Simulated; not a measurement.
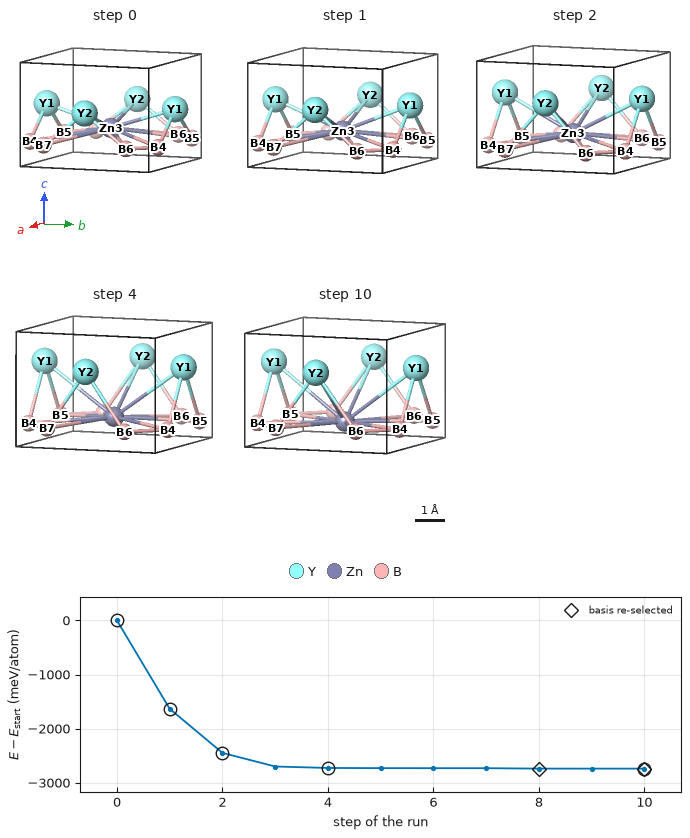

Frames of a relaxation of solid Y$_{2}$ZnB$_{4}$ (a generated structure, set up in P4mm) (coarse preliminary run), marked on the history of the run. Style: ball-and-stick. Shown: the cell of the calculation, slightly off an axis.

All numbers below come from DFT PBE, scalar-relativistic, plane waves, PAW.

Input
```yaml
crystal:
  lattice:
    - [4.88502165, 0.0, 0.0]
    - [0.0, 4.88502165, 0.0]
    - [0.0, 0.0, 3.68613677]
  atoms:
    - { symbol: "Y", position: [0.5, 0.0, 0.53893234] }
    - { symbol: "Y", position: [0.0, 0.5, 0.53893234] }
    - { symbol: Zn, position: [0.5, 0.5, 0.33106824] }
    - { symbol: B, position: [0.82068812, 0.0, 0.21630556] }
    - { symbol: B, position: [0.17931188, 0.0, 0.21630556] }
    - { symbol: B, position: [0.0, 0.82068812, 0.21630556] }
    - { symbol: B, position: [0.0, 0.17931188, 0.21630556] }
basis:
  ecutwfc: 420
kpoints:
  mp_grid: { grid: [4, 4, 6] }
hamiltonian:
  xc: pbe
scf:
  occupations: { method: gaussian, width: 0.1 }
  lower_state_search: "off"
output:
  forces: true
  stress: true
  eigenvalues: true
relax:
  adjacent_minimum: "off"
  f_tol: 0.04
  max_steps: 70
  cell: { stress_tol: 0.4 }
```

Run as
```bash
dft run input.yaml --threads 1 --pin off --max-ram 2560MiB --backend cpu --events-out ev --progress --plain --runs-dir out
```

> Describe the path.

The energy falls by 2737 meV per atom in 8 accepted moves (10 points after the start). The largest force component goes from 21 to 0.00061 eV/Å. The pressure goes from 93.74 to 0.04 GPa. At 2 points the geometry stayed and the basis and grid were re-selected for the new cell (energy shift of 7.6 meV per atom at most each time). The largest move relative to the cell is that of Zn3, 0.60 Å along −c. Largest moves by element: Zn 0.60 Å, Y 0.58 Å, B 0.25 Å. The volume changes by +34.1 %, with a = b 4.885 → 5.409 Å (+10.7 %), c 3.686 → 4.031 Å (+9.3 %). Some distances before and after: Y1–Zn3 2.560 → 3.373 Å, B4–B5 1.752 → 2.368 Å, Y1–B4 1.967 → 2.525 Å, B4–B6 1.239 → 1.675 Å. Bond angles that change, for instance: Zn3–Y2–Zn3 145.2° → 106.6°, Zn3–Y2–Zn3 147.3° → 180.0°, B6–Y2–B7 105.6° → 74.1°. The space group (tolerance 0.01 Å) goes from P4mm (No. 99) to P4/mmm (No. 123). The run took 2.7 min on 1 thread of Arm Neoverse N1 (shared host), peak memory 0.39 GiB. Energy changes below include the shifts from bases selected anew. From step 0 to 1: Y atoms move most (0.15 Å), volume +10.2 %, energy −1633 meV per atom. From step 1 to 2: Y atoms move most (0.20 Å), volume +5.7 %, energy −814 meV per atom. From step 2 to 4: Zn3 moves most (0.24 Å), volume +11.4 %, energy −279 meV per atom. From step 4 to 10: Zn3 moves most (0.16 Å), volume +3.3 %, energy −12.3 meV per atom.
